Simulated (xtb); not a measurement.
**Geometry relaxation, with input and output: C$_{3}$H$_{7}$AlCl$_{2}$ (part 1 of 3)**

C$_{3}$H$_{7}$AlCl$_{2}$ (AlCl2(nPr)), SMILES CC[CH2][Al]([Cl])[Cl], computed with GFN1-xTB (xtb 6.7.1).

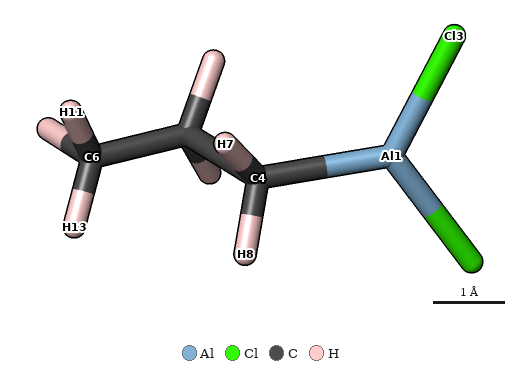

Fig. 1: The starting structure (stick view, seen at a tilt; atoms are numbered from 1 in the order of the input). Sticks mark near contacts. Bond lengths as drawn: Al–C 1.94 Å, Al–Cl 1.99 to 2.06 Å, C–C 1.43 to 1.71 Å and C–H 1.01 to 1.17 Å.

**The input (geom.xyz)**
```
13

Al     1.126010     1.928740     0.753460
Cl     3.187380     1.926100     0.836070
Cl     0.180580     3.675620     0.677780
C      0.182010     0.229420     0.803340
C     -0.275450    -0.343080    -0.744560
C     -0.924440    -1.603980    -0.564600
H     -0.770650     0.193410     1.231250
H      0.822340    -0.535340     1.272910
H      0.633460    -0.468910    -1.170510
H     -0.796450     0.548180    -1.127650
H     -1.909090    -1.414060    -0.161080
H     -1.161350    -1.963840    -1.651910
H     -0.393070    -2.375040    -0.149350
```

**File .CHRG**
```
0
```

**File .UHF**
```
0
```

**File detailed.inp**
```
$opt
   engine=lbfgs
$end
```

Run on 1 thread of Intel Xeon @ 2.50GHz (Skylake/Cascade Lake), 189 GiB of memory available, shared host.

Run as:
```bash
xtb geom.xyz -I detailed.inp --opt normal --gfn 1 | tee run.log
```

**The program's output**
```
* xtb version 6.7.1
   ID    Z sym.   atoms
    1   13 Al     1
    2   17 Cl     2, 3
    3    6 C      4-6
    4    1 H      7-13

           -------------------------------------------------
          |                Calculation Setup                |
           -------------------------------------------------

          program call               : xtb geom.xyz -I detailed.inp --opt normal --gfn 1
          coordinate file            : geom.xyz
          omp threads                :                     1

           -------------------------------------------------
          |                 G F N 1 - x T B                 |
           -------------------------------------------------

      * Hamiltonian:
        H0-scaling (s, p, d)           1.850000    2.250000    2.000000
        zeta-weighting                 0.000000
      * Dispersion:
        s8                             2.400000
        a1                             0.630000
        a2                             5.000000
        s9                             0.000000
      * Repulsion:
        kExp                           1.500000
        rExp                           1.000000
      * Coulomb:
        alpha                          2.000000
        third order                    atomic
        anisotropic                    false
      * Halogen bond correction:
        rad-scale                      1.300000
        damping                        0.440000

          ...................................................
          :                      SETUP                      :
          :.................................................:
          :  # basis functions                  56          :
          :  # atomic orbitals                  53          :
          :  # shells                           29          :
          :  # electrons                        36          :
          :  # halogen bonds                     0          :
          :  max. iterations                   250          :
          :  Hamiltonian                  GFN1-xTB          :
          :  restarted?                      false          :
          :  GBSA solvation                  false          :
          :  PC potential                    false          :
          :  electronic temp.          300.0000000     K    :
          :  accuracy                    1.0000000          :
          :  -> integral cutoff          0.2500000E+02      :
          :  -> integral neglect         0.1000000E-07      :
          :  -> SCF convergence          0.1000000E-05 Eh   :
          :  -> wf. convergence          0.2000000E-04 e    :
          :  Broyden damping             0.4000000          :
          :  net charge                          0          :
          :  unpaired electrons                  0          :
          ...................................................

 iter      E             dE          RMSdq      gap      omega  full diag
   1    -20.2037944 -0.202038E+02  0.741E+00    5.23       0.0  T
   2    -20.2156739 -0.118795E-01  0.451E+00    5.32       1.0  T
   3    -20.2163064 -0.632482E-03  0.333E-01    5.26       1.0  T
   4    -20.2166592 -0.352781E-03  0.707E-02    5.27       1.0  T
   5    -20.2166746 -0.153484E-04  0.146E-02    5.27       1.9  T
   6    -20.2166756 -0.101069E-05  0.399E-03    5.27       6.9  T
   7    -20.2166756 -0.703781E-07  0.830E-04    5.27      33.4  T
   8    -20.2166756 -0.995335E-09  0.260E-04    5.27     106.7  T
   9    -20.2166756 -0.145715E-09  0.991E-05    5.27     279.7  T
  10    -20.2166756 -0.559339E-10  0.191E-05    5.27    1453.7  T

   *** convergence criteria satisfied after 10 iterations ***

         #    Occupation            Energy/Eh            Energy/eV
      -------------------------------------------------------------
         1        2.0000           -0.9311062             -25.3367
       ...           ...                  ...                  ...
        12        2.0000           -0.4950677             -13.4715
        13        2.0000           -0.4927939             -13.4096
        14        2.0000           -0.4877739             -13.2730
        15        2.0000           -0.4817827             -13.1100
        16        2.0000           -0.4707553             -12.8099
        17        2.0000           -0.4590721             -12.4920
        18        2.0000           -0.4360832             -11.8664 (HOMO)
        19                         -0.2423554              -6.5948 (LUMO)
        20                         -0.1648813              -4.4866
        21                         -0.1353241              -3.6824
        22                         -0.1161645              -3.1610
        23                         -0.1073668              -2.9216
       ...                                ...                  ...
        53                          0.9629795              26.2040
      -------------------------------------------------------------
                  HL-Gap            0.1937278 Eh            5.2716 eV
             Fermi-level           -0.3392193 Eh           -9.2306 eV

 SCC (total)                   0 d,  0 h,  0 min,  0.043 sec
 SCC setup                      ...        0 min,  0.000 sec (  0.489%)
 Dispersion                     ...        0 min,  0.000 sec (  0.219%)
 classical contributions        ...        0 min,  0.000 sec (  0.088%)
 integral evaluation            ...        0 min,  0.010 sec ( 24.604%)
 iterations                     ...        0 min,  0.012 sec ( 27.213%)
 molecular gradient             ...        0 min,  0.020 sec ( 46.305%)
 printout                       ...        0 min,  0.000 sec (  1.003%)

         :::::::::::::::::::::::::::::::::::::::::::::::::::::
         ::                     SUMMARY                     ::
         :::::::::::::::::::::::::::::::::::::::::::::::::::::
         :: total energy             -20.018158520426 Eh    ::
         :: gradient norm              0.204307459042 Eh/a0 ::
         :: HOMO-LUMO gap              5.271600612689 eV    ::
         ::.................................................::
         :: SCC energy               -20.216675633814 Eh    ::
         :: -> electrostatic           0.004779610861 Eh    ::
         :: repulsion energy           0.203832121843 Eh    ::
         :: dispersion energy         -0.005315008455 Eh    ::
         :: halogen bond corr.         0.000000000000 Eh    ::
         :: add. restraining           0.000000000000 Eh    ::
         :: total charge               0.000000000000 e     ::
         :::::::::::::::::::::::::::::::::::::::::::::::::::::

      -----------------------------------------------------------
     |                       L-ANC optimizer                     |
      -----------------------------------------------------------
          low memory version by Sebastian Ehlert

          ...................................................
          :                      SETUP                      :
          :.................................................:
          :   energy convergence        0.5000000E-05 Eh    :
          :   grad. convergence         0.1000000E-02 Eh/a0 :
          :   optimization log               true           :
          :   writing optlog all                1     steps :
          :   Hessian reset                    20     steps :
          :   maximium step len.        1.0000000     a0    :
          :   LBFGS images                     20           :
          ...................................................
 * calculating model hessian...
Using Lindh-Hessian (1995)
 Shifting diagonal of input Hessian by    1.0000000000000000E-002
 Lowest  eigenvalues of input Hessian
    0.000000    0.000000    0.000000    0.000000    0.000000    0.000000
    0.010426    0.010949    0.011585    0.015916    0.016962    0.017676
    0.019831    0.024321    0.039323    0.044929    0.053639    0.059411
 Highest eigenvalues
    0.929982    0.968593    1.142350    1.220080    1.432248    1.611971

........................................................................
.............................. CYCLE    1 ..............................
........................................................................

 iter      E             dE          RMSdq      gap      omega  full diag
   1    -20.2168861 -0.202169E+02  0.314E-01    4.93       0.0  T
   2    -20.2176924 -0.806295E-03  0.906E-02    4.98       1.0  T
   3    -20.2177157 -0.233722E-04  0.511E-02    4.97       1.0  T
   4    -20.2177170 -0.124858E-05  0.140E-02    4.97       2.0  T
   5    -20.2177171 -0.639871E-07  0.243E-03    4.97      11.4  T
   6    -20.2177171 -0.173760E-07  0.207E-04    4.97     134.0  T
   7    -20.2177171 -0.189665E-09  0.547E-05    4.97     506.9  T
   8    -20.2177171 -0.930456E-11  0.672E-06    4.97    4127.3  T
     SCC iter.                  ...        0 min,  0.008 sec
     gradient                   ...        0 min,  0.018 sec
 * total energy  :   -20.0554307 Eh     change       -0.3727218E-01 Eh
   gradient norm :     0.0829227 Eh/a0  converged?    E=F G=F D=F
   step length   :     0.3466473 a0

........................................................................
.............................. CYCLE    2 ..............................
........................................................................

 iter      E             dE          RMSdq      gap      omega  full diag
   1    -20.2172983 -0.202173E+02  0.155E-01    4.75       0.0  T
   2    -20.2175215 -0.223206E-03  0.415E-02    4.77       1.0  T
   3    -20.2175304 -0.887737E-05  0.229E-02    4.76       1.2  T
   4    -20.2175307 -0.364375E-06  0.684E-03    4.76       4.1  T
   5    -20.2175307 -0.130506E-07  0.122E-03    4.76      22.7  T
   6    -20.2175307 -0.484112E-08  0.126E-04    4.76     219.8  T
   7    -20.2175307 -0.594120E-10  0.212E-05    4.76    1310.8  T
     SCC iter.                  ...        0 min,  0.007 sec
     gradient                   ...        0 min,  0.020 sec
 * total energy  :   -20.0623277 Eh     change       -0.6896992E-02 Eh
   gradient norm :     0.0255188 Eh/a0  converged?    E=F G=F D=F
   step length   :     0.2903772 a0

........................................................................
.............................. CYCLE    3 ..............................
........................................................................

 iter      E             dE          RMSdq      gap      omega  full diag
   1    -20.2179559 -0.202180E+02  0.261E-02    4.77       0.0  T
   2    -20.2179629 -0.697926E-05  0.760E-03    4.76       3.6  T
   3    -20.2179631 -0.268043E-06  0.325E-03    4.76       8.5  T
   4    -20.2179631 -0.154660E-07  0.132E-03    4.76      21.0  T
   5    -20.2179631 -0.917421E-09  0.314E-04    4.76      88.4  T
   6    -20.2179631 -0.131717E-09  0.305E-05    4.76     909.5  T
   7    -20.2179631 -0.407496E-11  0.525E-06    4.76    5280.8  T
     SCC iter.                  ...        0 min,  0.007 sec
     gradient                   ...        0 min,  0.018 sec
 * total energy  :   -20.0628433 Eh     change       -0.5156257E-03 Eh
   gradient norm :     0.0050528 Eh/a0  converged?    E=F G=F D=F
   step length   :     0.0762583 a0

........................................................................
.............................. CYCLE    4 ..............................
........................................................................
```

Run time: the xtb run behind this (13 atoms in its input) needed 0.43 s of wall time on one thread of Intel Xeon at 2.5 GHz (Skylake/Cascade Lake). The machine was shared, so the time is rough.
